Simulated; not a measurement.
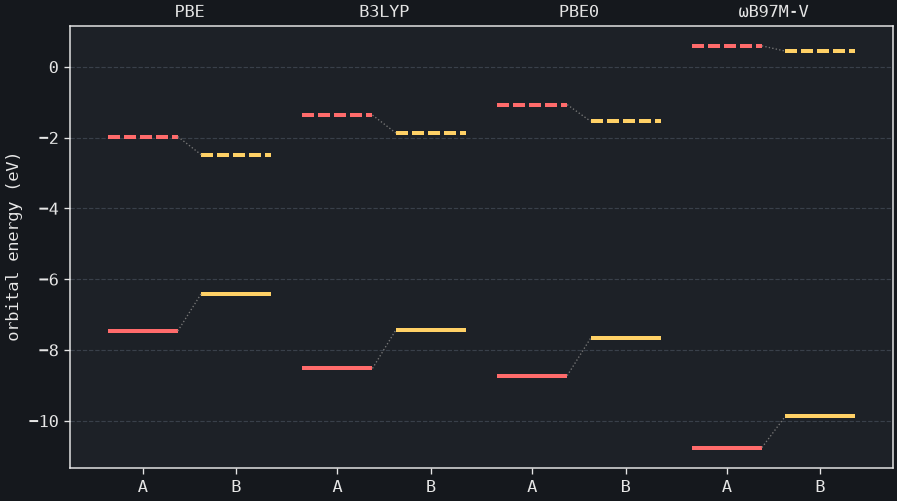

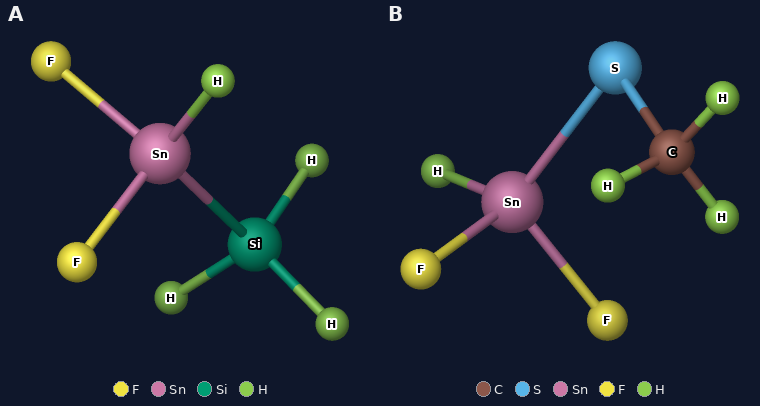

One change: A, SnSiH₄F₂ (SMILES [F][SnH]([F])[SiH3]), becomes B, CH₄F₂SSn (SMILES C[S][SnH]([F])[F]). SiH₃ on Sn is replaced by CH₃S (bound through S). HOMO (solid) and LUMO (dashed) computed in def2-TZVPP at PBE0-D4/def2-TZVP geometries, both minima by their frequencies, gas phase. Empty levels above zero depend strongly on the basis.

What does the change do to HOMO and LUMO?

PBE: the HOMO rises by 1.06 eV, the LUMO falls by 0.51 eV, and the separation goes from 5.49 to 3.93 eV. B3LYP: the HOMO rises by 1.09 eV, the LUMO falls by 0.51 eV, and the separation goes from 7.16 to 5.56 eV. PBE0: the HOMO rises by 1.06 eV, the LUMO falls by 0.47 eV, and the separation goes from 7.66 to 6.13 eV. ωB97M-V: the HOMO rises by 0.88 eV, the LUMO falls by 0.15 eV, and the separation goes from 11.35 to 10.32 eV.

Do the functionals agree on the effect?

They agree on the direction for both levels; the HOMO shift lies between 0.88 and 1.09 eV and the LUMO shift between −0.51 and −0.15 eV, while the separations themselves differ by up to 6.4 eV between functionals.

Note: core potentials past krypton; spin-orbit coupling is left out, and with Sn it can shift these values; one conformer of each flexible molecule.
